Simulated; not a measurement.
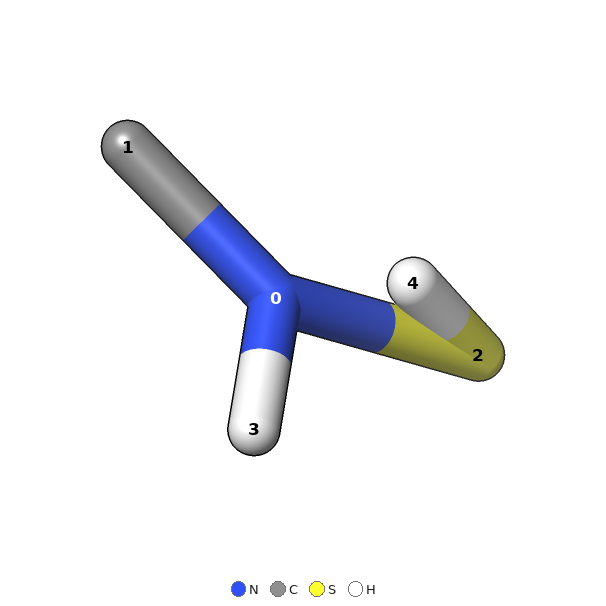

The structure as it stands in the input. Atoms are numbered from 0, in the order of the input.

Input:

```yaml
crystal:
  periodic: [false, false, false]
  atoms:
    - {symbol: N, position_ang: [-0.307873, 0.374514, -0.278272]}
    - {symbol: C, position_ang: [-0.185484, -0.905462, 0.105714]}
    - {symbol: S, position_ang: [0.390467, 1.845482, 0.389690]}
    - {symbol: H, position_ang: [-1.098414, 0.661517, -0.829738]}
    - {symbol: H, position_ang: [0.389223, 1.084242, -0.024716]}
basis:
  gaussian: {orbitals: def2-SVPD}
total_charge: -1
hamiltonian: {xc: pbe, dispersion: d4}
relax: {f_tol: 0.03, max_steps: 250}
```

It was started with:

```sh
dft run in.yaml --threads 2 --pin off --events-out ev --progress --plain --max-ram 4352MiB
```

What the program printed (its end):

```
742 factors; their error is unknown
mean field -13382.59944423 eV, -491.8014585238 hartree, gradient 1.7e-5 eV, S^2 0.000000; 1 other end points of the search recorded, 0 dependent functions left out
the calculation of the forces begins
reference -13382.59948426 eV, -491.8014599948 hartree; 16, 16 occupied and 67, 67 virtual orbitals, 742 factors
Total energy: -13382.67391449 eV, -491.8041952554 hartree
Atom 0 at    -0.792188    -0.443609    -0.403870 Å, force     0.012869     0.003589     0.006132 eV/Å
Atom 1 at    -1.048283    -1.588268    -0.546875 Å, force    -0.003370     0.007765    -0.000765 eV/Å
Atom 2 at     0.115391     2.394890     0.044624 Å, force    -0.014211    -0.011109    -0.004806 eV/Å
Atom 3 at    -0.442949     0.638597    -0.230586 Å, force     0.001210     0.007678    -0.001585 eV/Å
Atom 4 at     1.355947     2.058683     0.499386 Å, force     0.003502    -0.007923     0.001025 eV/Å
Dipole moment:     0.082057    -0.006166     0.031574 e Å
```

Timing: the run behind this (5 atoms in its input) needed 15 s (wall time) on 2 threads of Arm Neoverse V2. The host was shared with other jobs. The program was a development build.
